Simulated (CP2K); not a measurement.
# Fulvene: C 1s absorption

Fulvene (C₆H₆) as a free molecule: its C 1s excitations, computed by linear-response time-dependent DFT in CP2K (PBE with 45 % exact exchange, aug-cc-pVDZ basis) at a relaxed geometry; the core level is corrected by the GW2X method. Each line is drawn as a Gaussian of 0.5 eV full width. Dashed lines mark the ionisation thresholds.

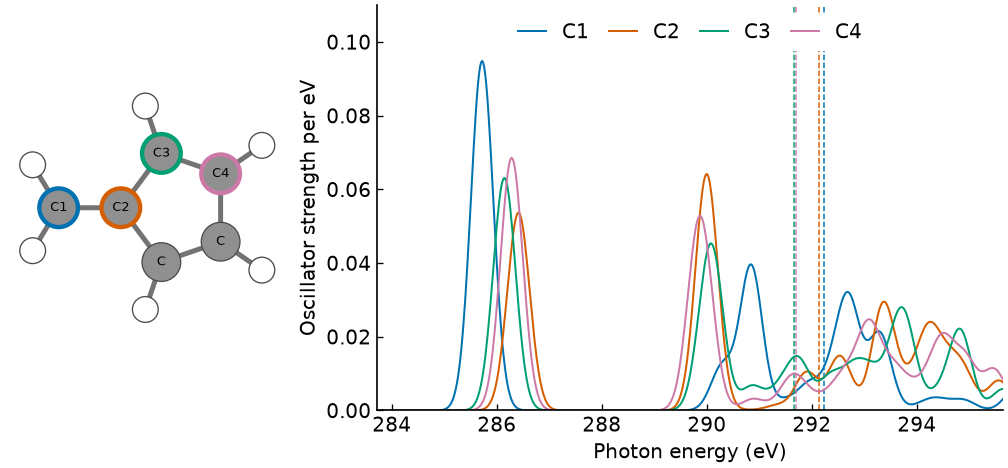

The first maxima lie at 285.7 eV for C1 (bonded to C and two H), 286.1 eV for C3 (bonded to two C and H), 286.3 eV for C4 (bonded to two C and H) and 286.4 eV for C2 (bonded to three C). The level of C1 is the deepest: its ionisation energy, 292.2 eV, exceeds that of C3 by 0.6 eV. C3 and C4 stand for several atoms each with the same bonds; the curves are for one atom. Against measured spectra such C 1s lines come out up to 2.5 eV too high, by how much varies from molecule to molecule. Vibrations aren't included. Above the threshold the continuum is cut into single lines by the finite basis, so their positions mean little.

Measured cost: 1.8 min on 4 threads of AMD EPYC 7571, shared host (CP2K, core-level spectrum, PBEh(45%), all-electron, C6H6, 12 atoms, basis aug-cc-pVDZ).
